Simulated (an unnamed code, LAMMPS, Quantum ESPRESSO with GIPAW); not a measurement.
# Melt-quench, DFT and GIPAW on a model zirconosilicate glass, part 3 of 3

LAMMPS, the unnamed code and Quantum ESPRESSO with GIPAW; PBEsol.

So far. Step 3 (Field gradients): The largest coupling is 68.7 MHz, on Zr1 (Zr[6]).

## 5. GIPAW: job nmr

Level of this step: DFT, PBEsol, plane-wave PAW (pslibrary 1.0.0 recipes), scalar-relativistic, GIPAW shieldings (Quantum ESPRESSO with GIPAW).

A weak, long-wave magnetic field induces currents, and the field that they make at each nucleus is its shielding.

File nmr.in:

```
&inputgipaw
  job = 'nmr'
  prefix = 'x'
  tmp_dir = './tmp/'
  restart_mode = 'from_scratch'
  verbosity = 'low'
  q_gipaw = 0.01
  spline_ps = .true.
  conv_threshold = 1.0d-12
  use_nmr_macroscopic_shape = .false.
  pawproj(1) = .true.
  pawproj(2) = .true.
  pawproj(3) = .true.
  pawproj(4) = .true.
/
```

The run is started by

```
> mpirun -np 4 gipaw.x -in nmr.in > nmr.out
```

The program printed:

```text
[banner, memory and clock lines left out]
[a note of our patched build left out]

     Parallelizing q-star over 1 images

     IMPORTANT: XC functional enforced from input :
     Exchange-correlation= PBESOL
                           (   1   4  10   8   0   0   0)
     Any further DFT definition will be discarded
     Please, verify this is what you really want

     Check: negative core charge=   -0.000003
[...]
projs nearly linearly dependent: l=0  n1,n2= 1, 2  s=  0.99376748
[...]
projs nearly linearly dependent: l=0  n1,n2= 1, 2  s=  0.99168239
[...]
alpha_pv=     96.1652 eV

     spline_ps is .false., expect some extrapolation errors

     q-space interpolation up to    60.00 Rydberg

     GIPAW job: nmr
     NMR macroscopic correction: no
[...]
Computing the magnetic susceptibility     isolve=0    ethr=  0.1000E-11
     Starting from scratch
     k-point #    1 of     1      pool #  1

     End of magnetic susceptibility calculation

     f-sum rule (1st term):
          -232.2829          0.1817          0.2654
             0.1810       -232.3012          0.1330
             0.2672          0.1399       -232.3136

     f-sum rule (2nd term):
            -5.0267          0.0180         -0.0020
             0.0170         -5.0332         -0.0044
            -0.0027         -0.0043         -5.0062

     f-sum rule (should be  -237.4143):
          -237.3096          0.1997          0.2634
             0.1980       -237.3343          0.1285
             0.2645          0.1356       -237.3199

[... susceptibilities left out ...]
     Contributions to the NMR chemical shifts: -------------------------------

     Macroscopic shape contribution in ppm:                    0.00
             0.0000          0.0000          0.0000
             0.0000          0.0000          0.0000
             0.0000          0.0000          0.0000

     Core contribution in ppm:

     Atom  1  Zr  pos: (  0.236197  0.042842  0.199535)  core sigma:        3666.73
     Atom  2  Zr  pos: (  0.632225  0.552835  0.615494)  core sigma:        3666.73
     Atom  3  Si  pos: (  0.249842  0.415129  0.432909)  core sigma:         836.91
     Atom  4  Si  pos: (  0.561036  0.021153  0.929677)  core sigma:         836.91
     Atom  5  Si  pos: (  0.535378  0.983898  0.535048)  core sigma:         836.91
     Atom  6  Si  pos: (  0.909870  0.965879  0.505363)  core sigma:         836.91
     Atom  7  Si  pos: (  0.128215  0.737689  0.230294)  core sigma:         836.91
[...]
Atom 12  Si  pos: (  0.949770  0.259750  0.688152)  core sigma:         836.91
     Atom 13  Ca  pos: (  0.296757  0.823170  0.869162)  core sigma:        1264.01
     Atom 14  Ca  pos: (  0.285113  0.371661  0.828880)  core sigma:        1264.01
     Atom 15  O   pos: (  0.511390  0.040053  0.726416)  core sigma:         270.50
     Atom 16  O   pos: (  0.394686  0.090428  1.032949)  core sigma:         270.50
     Atom 17  O   pos: (  0.766072  0.343912  0.682092)  core sigma:         270.50
     Atom 18  O   pos: (  0.797943  0.639709  0.860474)  core sigma:         270.50
     Atom 19  O   pos: (  0.516889  0.789660  0.604451)  core sigma:         270.50
[...]
Atom 40  O   pos: (  0.584680  0.879766  0.960349)  core sigma:         270.50

     Bare contribution in ppm:

     Atom  1  Zr  pos: (  0.236197  0.042842  0.199535)  bare sigma:         -28.78
[...]
Atom  2  Zr  pos: (  0.632225  0.552835  0.615494)  bare sigma:         -24.31
[...]
Atom  3  Si  pos: (  0.249842  0.415129  0.432909)  bare sigma:         -26.34
[...]
Atom  4  Si  pos: (  0.561036  0.021153  0.929677)  bare sigma:         -25.78
[...]
Atom  5  Si  pos: (  0.535378  0.983898  0.535048)  bare sigma:         -25.94
[...]
Atom 16  O   pos: (  0.394686  0.090428  1.032949)  Total sigma:          62.63
[...]
O      16    anisotropy:    209.50    eta:    0.0372
[...]
Atom 17  O   pos: (  0.766072  0.343912  0.682092)  Total sigma:          47.90
[...]
O      17    anisotropy:    240.29    eta:    0.2261
[...]
Atom 18  O   pos: (  0.797943  0.639709  0.860474)  Total sigma:         159.17
[...]
O      18    anisotropy:     52.71    eta:    0.5225
[...]
Atom 19  O   pos: (  0.516889  0.789660  0.604451)  Total sigma:          50.92
[...]
O      19    anisotropy:    225.02    eta:    0.2868
[...]
Atom 20  O   pos: (  0.052174  0.910056  0.327094)  Total sigma:         170.43
[...]
O      20    anisotropy:     71.33    eta:    0.5791
[...]
Atom 21  O   pos: (  0.813411  0.372546  0.102449)  Total sigma:         211.42
[...]
O      21    anisotropy:     82.27    eta:    0.0799
[...]
Atom 22  O   pos: (  0.489107  0.568334  0.883322)  Total sigma:         128.90
[...]
O      22    anisotropy:     34.57    eta:    0.4125
[...]
Atom 23  O   pos: (  0.736216  0.105716  0.988661)  Total sigma:         210.73
[...]
O      23    anisotropy:     85.08    eta:    0.2096
[...]
Atom 24  O   pos: (  0.960898  0.069086  0.612784)  Total sigma:         196.79
[...]
O      24    anisotropy:     61.26    eta:    0.0686
[...]
Atom 25  O   pos: (  0.259993  0.833868  0.105369)  Total sigma:          82.47
[...]
O      25    anisotropy:     74.59    eta:    0.3571
[...]
Atom 26  O   pos: (  0.260234  0.287049  0.274365)  Total sigma:          34.13
[...]
O      26    anisotropy:    252.66    eta:    0.7345
[...]
Atom 27  O   pos: (  0.416760  0.424534  0.558910)  Total sigma:          37.61
[...]
O      27    anisotropy:    204.03    eta:    0.0212
[...]
Atom 28  O   pos: (  0.751767  0.538966  0.397882)  Total sigma:          18.28
[...]
O      28    anisotropy:    317.16    eta:    0.2601
[...]
Atom 29  O   pos: (  1.019391  0.253292  0.888118)  Total sigma:         173.31
[...]
O      29    anisotropy:     36.74    eta:    0.5291
[...]
Atom 30  O   pos: (  0.211398  0.608513  0.368199)  Total sigma:         201.04
[...]
O      30    anisotropy:     84.68    eta:    0.0592
[...]
Atom 31  O   pos: (  0.389058  1.041726  0.405038)  Total sigma:          60.28
[...]
O      31    anisotropy:    255.58    eta:    0.3678
[...]
Atom 32  O   pos: (  0.136245  0.601211  0.789262)  Total sigma:          62.18
[...]
O      32    anisotropy:     84.09    eta:    0.9066
[...]
Atom 33  O   pos: (  0.974078  0.657786  0.165001)  Total sigma:         191.71
[...]
O      33    anisotropy:     72.83    eta:    0.2210
[...]
Atom 34  O   pos: (  0.903306  0.788187  0.611197)  Total sigma:         162.89
[...]
O      34    anisotropy:     60.99    eta:    0.1729
[...]
Atom 35  O   pos: (  1.007665  0.108749  0.127866)  Total sigma:          23.77
[...]
O      35    anisotropy:    262.48    eta:    0.2122
[...]
Atom 36  O   pos: (  0.638223  0.654158  0.119085)  Total sigma:         184.56
[...]
O      36    anisotropy:     66.77    eta:    0.2975
[...]
Atom 37  O   pos: (  0.104346  0.342444  0.565810)  Total sigma:         192.74
[...]
O      37    anisotropy:     44.03    eta:    0.4156
[...]
Atom 38  O   pos: (  1.024179  0.919334  0.899022)  Total sigma:          71.95
[...]
O      38    anisotropy:    124.16    eta:    0.8154
[...]
Atom 39  O   pos: (  0.719621  1.007224  0.438364)  Total sigma:         186.90
[...]
O      39    anisotropy:     58.76    eta:    0.7404
[...]
Atom 40  O   pos: (  0.584680  0.879766  0.960349)  Total sigma:         180.78
[...]
O      40    anisotropy:     47.55    eta:    0.5089
[...]
```

This build of gipaw.x prints that it isn't audited and that its numbers are no references by themselves.

The f-sum rule, a check on cutoff and mesh, is missed by at most 0.10 electrons on its diagonal, or 0.003 an atom. Its off-diagonal terms don't vanish on a single k-point.

## 6. Sites, surroundings and shifts

A spectrum shows classes of sites and no single atoms, so each atom is labelled by its neighbours.

The shieldings hold no macroscopic shape term. Neighbours count within bond cut-offs, each next neighbour once, also across a shared edge; Qn counts bridges to any network cation, and angles are those at anions between two network cations; modifiers count anions within a fixed reach (Li 2.6, Na and Ca 3.0, Sr 3.2, Ba 3.4, K 3.45 Å to O), and bonds to H stay out of an anion's mean; (×n) marks like atoms. Qn is a tetrahedron with n bridging anions; a number in brackets is a coordination number. C_Q is for 17O, 43Ca and 91Zr.

```
atom       surroundings                                                   further  mean bond (Å)  bridge angle (°)  σ_iso (ppm)  span (ppm)  C_Q (MHz)   η_Q
 Zr1              Zr[6]        next 6 Si (an anion bridges three) (a shared edge)          2.140               141         1619         420      -68.7  0.42
 Zr2              Zr[6]        next 6 Si (an anion bridges three) (a shared edge)          2.148               139         1679         386       63.1  0.61
 Si3                 Q4                                           next 2 Si, 2 Zr          1.634               152        431.3        66.9          -     -
 Si4                 Q4                                           next 3 Si, 1 Zr          1.628               155        436.4        55.7          -     -
 Si5                 Q4                                           next 2 Si, 2 Zr          1.645               144        424.2        76.2          -     -
 Si6                 Q4                  next 4 Si, 1 Zr (an anion bridges three)          1.623               138        419.0        22.2          -     -
 Si7                 Q4  next 3 Si, 1 Zr (an anion bridges three) (a shared edge)          1.633               133        419.3        80.3          -     -
 Si8                 Q4                                           next 3 Si, 1 Zr          1.629               156        441.0        57.2          -     -
 Si9                 Q4                                           next 3 Si, 1 Zr          1.619               150        432.3        28.8          -     -
Si10                 Q4  next 3 Si, 1 Zr (an anion bridges three) (a shared edge)          1.618               130        417.9        83.1          -     -
Si11                 Q2                  next 2 Si, 1 Zr (an anion bridges three)          1.635               129        404.2       108.1          -     -
Si12                 Q4                                           next 3 Si, 1 Zr          1.626               148        430.6        69.4          -     -
Ca13              Ca[6]                                                         -          2.404                 -         1040         143       4.97  0.84
Ca14              Ca[6]                                                         -          2.433                 -         1108          85      -3.79  0.71
 O15   bridging Si-O-Si                                                         -          1.675               139        182.7           -      -5.90  0.18
 O16   bridging Si-O-Zr                                                 near 1 Ca          1.858               138         62.6           -      -3.27  0.41
 O17   bridging Si-O-Zr                                                         -          1.805               145         47.9           -      -3.65  0.39
 O18    O on 3 (SiSiZr)                                                         -          1.912                 -        159.2           -      -4.11  0.90
 O19   bridging Si-O-Zr                                                 near 1 Ca          1.851               145         50.9           -      -3.12  0.38
 O20    O on 3 (SiSiZr)                                                         -          1.926                 -        170.4           -      -4.82  0.90
 O21   bridging Si-O-Si                                                         -          1.616               165        211.4           -      -6.38  0.07
 O22   bridging Si-O-Zr                                                 near 2 Ca          2.003                96        128.9           -      -2.79  0.49
 O23   bridging Si-O-Si                                                         -          1.615               177        210.7           -      -6.91  0.14
 O24   bridging Si-O-Si                                                         -          1.611               155        196.8           -      -6.06  0.00
 O25   bridging Si-O-Zr                                                 near 1 Ca          1.921               105         82.5           -      -3.38  0.57
 O26   bridging Si-O-Zr                                                         -          1.812               145         34.1           -      -3.52  0.27
 O27   bridging Si-O-Zr                                                 near 1 Ca          1.834               145         37.6           -      -3.80  0.42
 O28   bridging Si-O-Zr                                                         -          1.777               163         18.3           -      -3.56  0.18
 O29   bridging Si-O-Si                                                 near 1 Ca          1.666               127        173.3           -      -4.94  0.75
 O30   bridging Si-O-Si                                                         -          1.628               150        201.0           -      -6.30  0.05
 O31   bridging Si-O-Zr                                                         -          1.827               163         60.3           -      -4.18  0.15
 O32  non-bridging Si-O                                                 near 2 Ca          1.610                 -         62.2           -      -3.09  0.38
 O33   bridging Si-O-Si                                                         -          1.631               143        191.7           -      -5.85  0.28
 O34   bridging Si-O-Si                                                         -          1.651               129        162.9           -      -4.56  0.64
 O35   bridging Si-O-Zr                                                         -          1.795               153         23.8           -      -4.19  0.12
 O36   bridging Si-O-Si                                                         -          1.615               127        184.6           -      -4.72  0.45
 O37   bridging Si-O-Si                                                 near 1 Ca          1.643               166        192.7           -      -6.29  0.36
 O38  non-bridging Si-O                                                 near 1 Ca          1.579                 -         71.9           -      -2.53  0.78
 O39   bridging Si-O-Si                                                         -          1.633               130        186.9           -      -5.38  0.42
 O40   bridging Si-O-Si                                                 near 1 Ca          1.626               166        180.8           -      -6.10  0.25
```

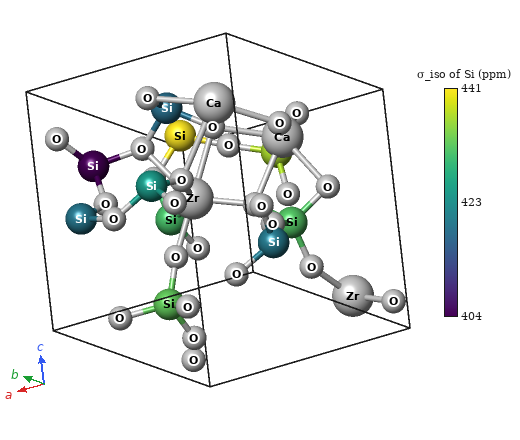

The Si atoms coloured by σ_iso. Bonds to atoms that aren't drawn are left out. Some periodic images of atoms are drawn too.

Gathered by surroundings (P_Q = |C_Q| (1 + η²/3)^½):

```
nucleus       surroundings  atoms  scale  mean (ppm)     range (ppm)  mean P_Q (MHz)
   29Si                 Q2      1  σ_iso       404.2               -               -
   29Si                 Q4      9  σ_iso       428.0  417.9 to 441.0               -
    17O   bridging Si-O-Zr     10  σ_iso        54.7   18.3 to 128.9            3.62
    17O  non-bridging Si-O      2  σ_iso        67.1    62.2 to 71.9            2.97
    17O    O on 3 (SiSiZr)      2  σ_iso       164.8  159.2 to 170.4            5.03
    17O   bridging Si-O-Si     12  σ_iso       189.6  162.9 to 211.4            5.90
   43Ca              Ca[6]      2  σ_iso        1074    1040 to 1108            4.81
   91Zr              Zr[6]      2  σ_iso        1649    1619 to 1679           68.85
```

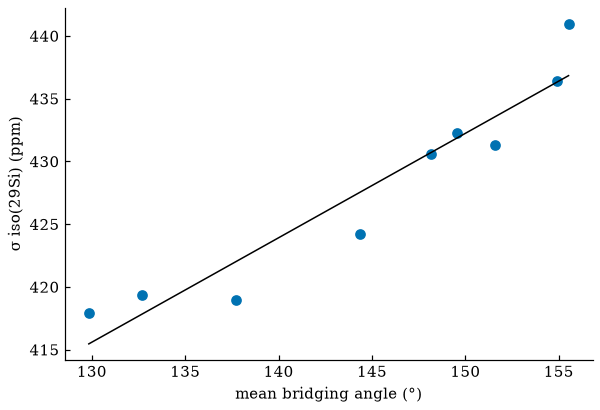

σ_iso of the Q4 sites against their mean bridging angle, with a straight-line fit.

## 7. A run with a fault

nmr.in, as its differences from that of step 5:

```diff
@@ -1,3 +1,3 @@
 &inputgipaw
-  job = 'nmr'
+  job = 'shielding'
   prefix = 'x'
```

The program printed:

```text
[banner, memory and clock lines left out]
[a note of our patched build left out]

     Parallelizing q-star over 1 images

     IMPORTANT: XC functional enforced from input :
     Exchange-correlation= PBESOL
                           (   1   4  10   8   0   0   0)
     Any further DFT definition will be discarded
     Please, verify this is what you really want

     Check: negative core charge=   -0.000003
[...]
projs nearly linearly dependent: l=0  n1,n2= 1, 2  s=  0.99376748
[...]
projs nearly linearly dependent: l=0  n1,n2= 1, 2  s=  0.99168239
[...]
alpha_pv=     96.1652 eV

     spline_ps is .false., expect some extrapolation errors

     q-space interpolation up to    60.00 Rydberg

     GIPAW job: shielding

     Error in routine gipaw_main:
     wrong or undefined job in input

     stopping ...
```

The program stopped with an error message. The fault: an unknown job.

## 8. What came out

| Quantity | Value |
| --- | --- |
| non-bridging anions per network cation | 0.17 |
| 29Si in Q2 | 1 atom, mean σ_iso 404.2 ppm |
| 29Si in Q4 | 9 atoms, mean σ_iso 428.0 ppm |
| 17O, bridging Si-O-Zr | 10 atoms, mean σ_iso 54.7 ppm, mean P_Q 3.62 MHz |
| 17O, non-bridging Si-O | 2 atoms, mean σ_iso 67.1 ppm, mean P_Q 2.97 MHz |
| 17O, O on 3 (SiSiZr) | 2 atoms, mean σ_iso 164.8 ppm, mean P_Q 5.03 MHz |
| 17O, bridging Si-O-Si | 12 atoms, mean σ_iso 189.6 ppm, mean P_Q 5.90 MHz |
| 43Ca, Ca with 6 neighbours | 2 atoms, mean σ_iso 1074 ppm, mean P_Q 4.81 MHz |
| 91Zr, Zr with 6 neighbours | 2 atoms, mean σ_iso 1649 ppm, mean P_Q 68.85 MHz |

**Reading.** The 40 atoms fall into 8 classes of surroundings; 29Si covers σ_iso 404.2 to 441.0 ppm over Q2 and Q4. The mean 29Si shift (read from the shieldings) falls with the number of bridging anions, by 12 ppm per bridge from Q2 to Q4, the order on which Qn assignments rest, though the sites also differ in their next neighbours, which move the shift too. Non-bridging oxygens have smaller couplings than bridging ones (mean P_Q 3.0 against 4.9 MHz), as their bonds to the modifiers are more ionic. Over the 9 sites of class Q4, σ_iso rises with the mean bridging angle, by 0.83 ppm for each degree (correlation +0.95). The cell shrank by 1.2 % in volume. A cell this small, quenched at 10 K/ps, samples local units but gives no reliable shares of them. Strain and the lack of motion tend to raise the couplings of tetrahedral and modifier sites above measured ones. In tests on four oxide crystals this set-up gave field gradients 4 to 9 % above those of a second PAW code at oxygen, and 6 % below at Al in corundum. Semilocal functionals place the empty d states of Ca and Zr too low, which deshields neighbouring O and F too much. The response used a single k-point, (¼, ¼, ¼). In tests on three oxide cells of about 25 atoms that left errors of 1 to 3.5 ppm on Si and Al, under 1 ppm on B, Li and H and 5 to 12 ppm on O (r.m.s., against a shifted 2×2×2 mesh); other nuclei were not tested. Spans missed by up to 10 ppm on Si and Al and by tens of ppm on O, so none are given for anions.

[Banner, clock, file and message-heading lines were taken out of the pw.x and gipaw.x logs.]

[Logs are printed without paths, hosts, clocks, repeated set-up lines and the standing remarks that a program may print on its own settings, such as how far it seeks lower states.]

[Hosts, paths, dates, database ids (printed as entryN), source tags and the programs' standing remarks are cut or masked in the printed files.]

[Where a shifted k mesh is named, it is that of the shielding runs; field gradients and relaxations by the unnamed code can have run on the unshifted mesh.]

[This study's Quantum ESPRESSO runs used a patched development version (8.0dev).]
